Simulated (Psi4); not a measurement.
## AlH₃O₂: single-point calculation

- system: AlH₃O₂
- method: CCSD(T)/def2-TZVPP, RHF (Psi4 1.11)

The geometry was optimised with PBE0/def2-TZVP.

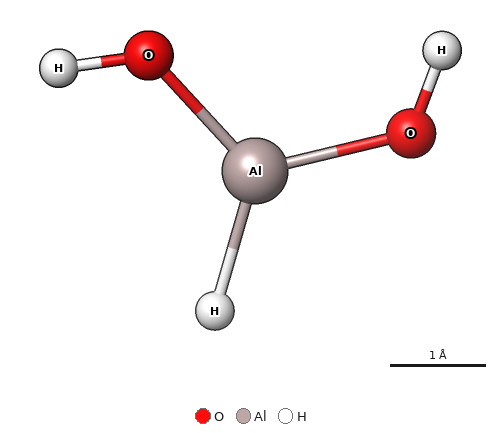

The structure as given in the input (ball-and-stick view, seen at a tilt). Sticks mark near contacts.

### Input (calc.inp)
```
memory 3300 mb

molecule molecule1 {
  0 1
  O     -2.65128197    -0.98456810    -0.54408995
  Al     0.22869088     0.40070698    -0.73134480
  O      2.20188620     0.14244000     1.76378722
  H     -3.88638051    -0.92344869    -1.85898406
  H      1.13857322     1.91494641    -3.11817661
  H      1.77796016    -0.76661843     3.26606468
  units bohr
  symmetry c1
}

set {
  reference       rhf
  scf_type        df
  num_frozen_docc 7
  cc_type         df
}

e_tot, wfn = energy('ccsd(t)/def2-TZVPP', return_wfn=True)
```

Launch command:
```bash
psi4 calc.inp calc.out -n 2
```

### Log
```
Psi4 1.11 release

    For method 'CCSD(T)', SCF Algorithm Type (re)set to DISK_DF.

   => Loading Basis Set <=

    Name: DEF2-TZVPP
    Role: ORBITAL
    Keyword: BASIS

         ---------------------------------------------------------
                                   SCF
                              RHF Reference
                        2 Threads,   3147 MiB Core
         ---------------------------------------------------------

  ==> Geometry <==

    Molecular point group: c1
    Full point group: C1

    Geometry (in Bohr), charge = 0, multiplicity = 1:

       Center              X                  Y                   Z               Mass
    ------------   -----------------  -----------------  -----------------  -----------------
         O           -2.619101044875    -0.945348107690    -0.512662504010    15.994914619570
         AL           0.260871805125     0.439926972310    -0.699917354010    26.981538530000
         O            2.234067125125     0.181659992310     1.795214665990    15.994914619570
         H           -3.854199584875    -0.884228697690    -1.827556614010     1.007825032230
         H            1.170754145125     1.954166402310    -3.086749164010     1.007825032230
         H            1.810141085125    -0.727398437690     3.297492125990     1.007825032230

  Running in c1 symmetry.

  Rotational constants: A =      0.99457  B =      0.22410  C =      0.18289 [cm^-1]
  Rotational constants: A =  29816.41485  B =   6718.41885  C =   5482.98051 [MHz]
  Nuclear repulsion =  101.716645818486526

  Charge       = 0
  Multiplicity = 1
  Electrons    = 32
  Nalpha       = 16
  Nbeta        = 16

  ==> Algorithm <==

  SCF Algorithm Type is DISK_DF.
  DIIS enabled.
  MOM disabled.
  Fractional occupation disabled.
  Guess Type is SAD.
  Energy threshold   = 1.00e-08
  Density threshold  = 1.00e-08
  Integral threshold = 1.00e-12

  ==> Primary Basis <==

  Basis Set: DEF2-TZVPP
    Blend: DEF2-TZVPP
    Number of shells: 54
    Number of basis functions: 146
    Number of Cartesian functions: 165
    Spherical Harmonics?: true
    Max angular momentum: 3

   => Loading Basis Set <=

    Name: (DEF2-TZVPP AUX)
    Role: JKFIT
    Keyword: DF_BASIS_SCF

  ==> Integral Setup <==

  ==> DiskDFJK: Density-Fitted J/K Matrices <==

    J tasked:                  Yes
    K tasked:                  Yes
    wK tasked:                  No
    Integrals threads:           2
    Memory [MiB]:             2360
    Algorithm:                Core
    Integral Cache:           SAVE
    Schwarz Cutoff:          1E-12
    Fitting Condition:       1E-10

   => Auxiliary Basis Set <=

  Basis Set: (DEF2-TZVPP AUX)
    Blend: DEF2-UNIVERSAL-JKFIT
    Number of shells: 106
    Number of basis functions: 336
    Number of Cartesian functions: 401
    Spherical Harmonics?: true
    Max angular momentum: 4

  Minimum eigenvalue in the overlap matrix is 1.7650128956E-03.
  Reciprocal condition number of the overlap matrix is 3.1912910567E-04.
    Using symmetric orthogonalization.

  ==> Pre-Iterations <==

  SCF Guess: Superposition of Atomic Densities via on-the-fly atomic UHF (no occupation information).

   -------------------------
    Irrep   Nso     Nmo
   -------------------------
     A        146     146
   -------------------------
    Total     146     146
   -------------------------

  ==> Iterations <==

                           Total Energy        Delta E     RMS |[F,P]|

   @DF-RHF iter SAD:  -392.27067799431109   -3.92271e+02   0.00000e+00
   @DF-RHF iter   1:  -393.39433807798849   -1.12366e+00   4.96111e-03 DIIS/ADIIS
   @DF-RHF iter   2:  -393.50071745314960   -1.06379e-01   3.50915e-03 DIIS/ADIIS
   @DF-RHF iter   3:  -393.58507509814081   -8.43576e-02   2.04615e-04 DIIS/ADIIS
   @DF-RHF iter   4:  -393.58568051503914   -6.05417e-04   5.53274e-05 DIIS
   @DF-RHF iter   5:  -393.58572745304571   -4.69380e-05   1.17315e-05 DIIS
   @DF-RHF iter   6:  -393.58573055154625   -3.09850e-06   3.50906e-06 DIIS
   @DF-RHF iter   7:  -393.58573076151242   -2.09966e-07   1.48669e-06 DIIS
   @DF-RHF iter   8:  -393.58573079369791   -3.21855e-08   3.53337e-07 DIIS
   @DF-RHF iter   9:  -393.58573079661016   -2.91226e-09   8.06724e-08 DIIS
   @DF-RHF iter  10:  -393.58573079679911   -1.88948e-10   1.72254e-08 DIIS
   @DF-RHF iter  11:  -393.58573079680815   -9.03810e-12   4.69715e-09 DIIS
  Energy and wave function converged.

  ==> Post-Iterations <==

    Orbital Energies [Eh]
    ---------------------

    Doubly Occupied:

       1A    -58.465292     2A    -20.538884     3A    -20.534293
       4A     -4.881050     5A     -3.197949     6A     -3.195926
       7A     -3.195259     8A     -1.310224     9A     -1.298811
      10A     -0.695630    11A     -0.670924    12A     -0.543307
      13A     -0.520961    14A     -0.510783    15A     -0.490683
      16A     -0.460418

    Virtual:

      17A      0.089179    18A      0.102109    19A      0.128229
      20A      0.175123    21A      0.196884    22A      0.216367
      23A      0.282492    24A      0.291380    25A      0.319558
      26A      0.355018    27A      0.355735    28A      0.362327
      29A      0.418420    30A      0.482678    31A      0.565561
      32A      0.581259    33A      0.628753    34A      0.660958
      35A      0.677224    36A      0.680036    37A      0.704650
      38A      0.741303    39A      0.769706    40A      0.786717
      41A      0.829871    42A      0.876188    43A      0.879352
      44A      0.884938    45A      0.898511    46A      0.948481
      47A      0.961484    48A      0.962425    49A      0.992254
      50A      1.002749    51A      1.027228    52A      1.084987
      53A      1.137707    54A      1.154244    55A      1.247392
      56A      1.301210    57A      1.314776    58A      1.355752
      59A      1.358528    60A      1.495361    61A      1.504522
      62A      1.556263    63A      1.684350    64A      1.989487
      65A      2.100447    66A      2.117418    67A      2.159683
      68A      2.175029    69A      2.204387    70A      2.220412
      71A      2.252561    72A      2.259765    73A      2.295662
      74A      2.355444    75A      2.455726    76A      2.580378
      77A      2.803173    78A      2.942554    79A      3.017725
      80A      3.059459    81A      3.074717    82A      3.286828
      83A      3.296109    84A      3.459716    85A      3.491662
      86A      3.503713    87A      3.506156    88A      3.541543
      89A      3.582106    90A      3.601685    91A      3.612327
      92A      3.695171    93A      3.705126    94A      3.712166
      95A      3.757081    96A      3.783197    97A      3.842131
      98A      3.852694    99A      3.913473   100A      3.967296
     101A      4.028711   102A      4.105714   103A      4.164840
     104A      4.202429   105A      4.239131   106A      4.257980
     107A      4.358190   108A      4.380025   109A      4.477671
     110A      4.532007   111A      4.633618   112A      4.644413
     113A      4.665545   114A      4.874617   115A      5.302338
     116A      5.314039   117A      5.616819   118A      5.628198
     119A      5.641962   120A      5.666462   121A      5.878122
     122A      5.906232   123A      5.908646   124A      5.929361
     125A      6.912458   126A      6.981534   127A      7.035569
     128A      7.054574   129A      7.062326   130A      7.076321
     131A      7.085596   132A      7.123685   133A      7.143629
     134A      7.149156   135A      7.282798   136A      7.332912
     137A      7.735657   138A      7.754127   139A      7.896145
     140A      7.965127   141A      9.096534   142A      9.898506
     143A     10.334999   144A     10.466884   145A     45.233916
     146A     45.236179

    Final Occupation by Irrep:
              A
    DOCC [    16 ]
    NA   [    16 ]
    NB   [    16 ]

  @DF-RHF Final Energy:  -393.58573079680815

   => Energetics <=

    Nuclear Repulsion Energy =            101.7166458184865263
    One-Electron Energy =                -749.5839667335005743
    Two-Electron Energy =                 254.2815901182059122
    Total Energy =                       -393.5857307968080931

Computation Completed

Properties will be evaluated at   0.000000,   0.000000,   0.000000 [a0]

Properties computed using the SCF density matrix

 Multipole Moments:

 ------------------------------------------------------------------------------------
     Multipole            Electronic (a.u.)      Nuclear  (a.u.)        Total (a.u.)
 ------------------------------------------------------------------------------------

 L = 1.  Multiply by 2.5417464519 to convert [e a0] to [Debye]
 Dipole X            :          0.0646274           -0.5622422           -0.4976148
 Dipole Y            :         -0.0819574           -0.0479150           -0.1298724
 Dipole Z            :          0.2353157           -0.4553220           -0.2200063
 Magnitude           :                                                    0.5593658

 ------------------------------------------------------------------------------------

	total time  =          2 seconds =       0.03 minutes
  Constructing Basis Sets for FNOCC...

   => Loading Basis Set <=

    Name: (DEF2-TZVPP AUX)
    Role: JKFIT
    Keyword: DF_BASIS_SCF

   => Loading Basis Set <=

    Name: (DEF2-TZVPP AUX)
    Role: RIFIT
    Keyword: DF_BASIS_CC

        *******************************************************
        *                                                     *
        *                       DF-CCSD                       *
        *                 Density-fitted CCSD                 *
        *                                                     *
        *                                                     *
        *******************************************************

  ==> 3-index integrals <==

 => Primary Basis Set <=

  Basis Set: DEF2-TZVPP
    Blend: DEF2-TZVPP
    Number of shells: 54
    Number of basis functions: 146
    Number of Cartesian functions: 165
    Spherical Harmonics?: true
    Max angular momentum: 3

 => Auxiliary Basis Set <=

  Basis Set: (DEF2-TZVPP AUX)
    Blend: DEF2-TZVPP-RI
    Number of shells: 107
    Number of basis functions: 365
    Number of Cartesian functions: 452
    Spherical Harmonics?: true
    Max angular momentum: 4

  DFTensor Memory: Qso construction needs 0.117 GiB; user supplied 2.920 GiB.
    Number of auxiliary functions:         365

  ==> Memory <==

        Total memory available:              3.073 [GiB]
        CCSD memory requirements:            0.139 [GiB]
            3-index integrals:               0.049 [GiB]
            CCSD intermediates:              0.090 [GiB]
        (T) algorithm:                       0.021 [GiB] (low-memory)

  ==> Input parameters <==

        Freeze core orbitals?                 yes
        Use frozen natural orbitals?           no
        r_convergence:                  1.000e-07
        e_convergence:                  1.000e-06
        Number of DIIS vectors:                 8
        Number of frozen core orbitals:         7
        Number of active occupied orbitals:     9
        Number of active virtual orbitals:    130
        Number of frozen virtual orbitals:      0

  Begin singles and doubles coupled cluster iterations

   Iter  DIIS          Energy       d(Energy)          |d(T)|     time
      0   0 1   -0.5670399859   -0.5670399859    0.3328980331        1
      1   1 1   -0.5640432674    0.0029967185    0.0633574619        5
      2   2 1   -0.5775447357   -0.0135014682    0.0226493374        5
      3   3 1   -0.5797360304   -0.0021912947    0.0102538768        5
      4   4 1   -0.5793818140    0.0003542164    0.0023380536        5
      5   5 1   -0.5794107111   -0.0000288972    0.0010815220        5
      6   6 1   -0.5794384079   -0.0000276968    0.0003055218        4
      7   7 1   -0.5794294755    0.0000089324    0.0001061712        4
      8   8 1   -0.5794268911    0.0000025844    0.0000314288        5
      9   8 2   -0.5794275021   -0.0000006110    0.0000113238        4
     10   8 3   -0.5794266762    0.0000008259    0.0000043917        4
     11   8 4   -0.5794267151   -0.0000000389    0.0000015159        4
     12   8 5   -0.5794266851    0.0000000300    0.0000006470        4
     13   8 6   -0.5794266756    0.0000000095    0.0000002046        4
     14   8 7   -0.5794266771   -0.0000000015    0.0000000746        4

  CCSD iterations converged!

        T1 diagnostic:                        0.012558397275
        D1 diagnostic:                        0.034986140854

        OS MP2 correlation energy:           -0.428756301828
        SS MP2 correlation energy:           -0.138283684048
        MP2 correlation energy:              -0.567039985876
      * MP2 total energy:                  -394.152770782684

        OS CCSD correlation energy:          -0.457599246254
        SS CCSD correlation energy:          -0.121827430830
        CCSD correlation energy:             -0.579426677084
      * CCSD total energy:                 -394.165157473892

  Total time for CCSD iterations:     183.29 s (user)
                                        5.91 s (system)
                                          63 s (total)

  Time per iteration:                  13.09 s (user)
                                        0.42 s (system)
                                        4.50 s (total)

	total time  =         64 seconds =       1.07 minutes

        *******************************************************
        *                                                     *
        *                      CCSD(T)                        *
        *                                                     *
        *******************************************************

        Using low-memory algorithm.

        num_threads:                      2
        available memory:        3147.13 mb
        memory requirements:       21.68 mb

        Number of abc combinations: 374660

        Computing (T) correction...

        % complete  total time
              10.0         5 s
              20.0        10 s
              30.0        16 s
              40.0        21 s
              50.0        27 s
              60.0        33 s
              70.0        39 s
              80.0        44 s
              90.0        50 s

        (T) energy                            -0.018926581338

        CCSD(T) correlation energy            -0.598353258422
      * CCSD(T) total energy                -394.184084055230

	total time  =         56 seconds =       0.93 minutes

	total time  =         56 seconds =       0.93 minutes

    Psi4 run time: 0:02:03.17
```

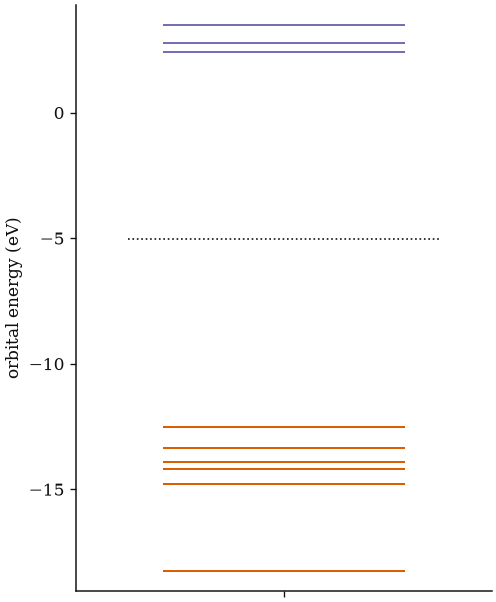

Orbital energies near the frontier (SCF reference); the dotted line parts filled from empty levels, and levels within 0.02 eV of each other stand side by side. Highest filled −12.53 eV, lowest empty 2.43 eV, 14.96 eV apart.

### Key numbers

| quantity | value |
| --- | --- |
| outcome | converged |
| total energy | −394.184084 hartree |
| SCF energy | −393.585731 hartree |
| MP2 energy | −394.152771 hartree |
| CCSD energy | −394.165157 hartree |
| correlation energy | −0.598353 hartree |
| (T) correction | −0.018927 hartree |
| basis functions | 146 |
| T1 diagnostic | 0.013 |
| HOMO of the SCF reference | −12.53 eV |
| LUMO of the SCF reference | 2.43 eV |
| hardware | 2 threads of AMD EPYC (Zen 3), 128 GiB of memory available, shared host |
| wall time | 2.1 min (CPU time 7.1 min) |
| peak memory | 0.31 GiB |
